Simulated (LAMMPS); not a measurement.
# From melt to solid: amorphous germanium

66 atoms are held at 3500 K as a melt and then, over the shaded 640 ps, cooled to 300 K at 5 K/ps at fixed volume, with Tersoff's potential (1989) in LAMMPS; the cell has 5.19 g/cm³. Dots are single snapshots, and so few atoms make the temperature jump about.

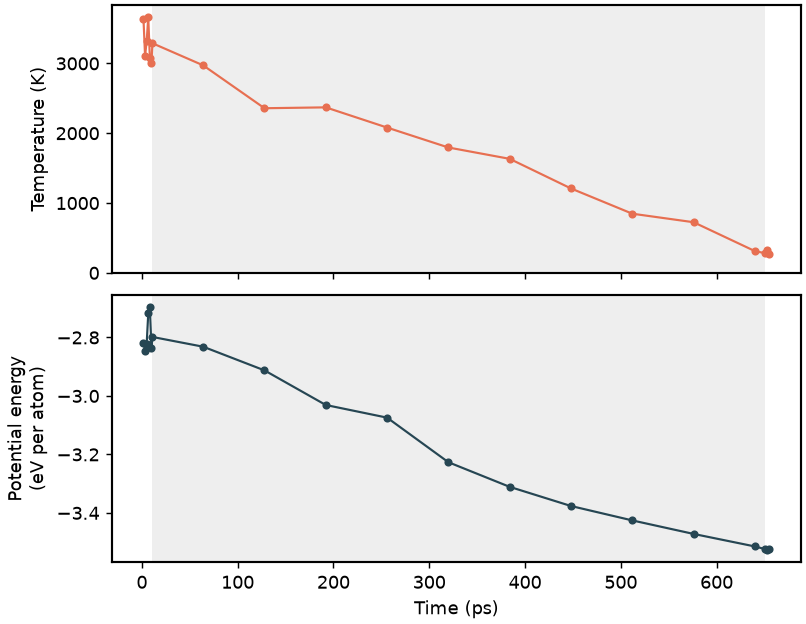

From the melt to the end the potential energy falls by 0.75 eV per atom. Atoms that swing about fixed places lose 3/2 k_B of it for each kelvin, 0.38 eV from the mean 3271 K of the melt to 302 K; the other 0.37 eV goes with the change of structure, and with the wider swings of a melt. 5 K/ps is 5 × 10¹² K/s, far faster than a laboratory can cool a melt.

Values given without a source come from calculations.

Run time: 73 s on 1 thread of Arm Neoverse V2, shared host (LAMMPS, preparing the cell, Ge, 66 atoms).
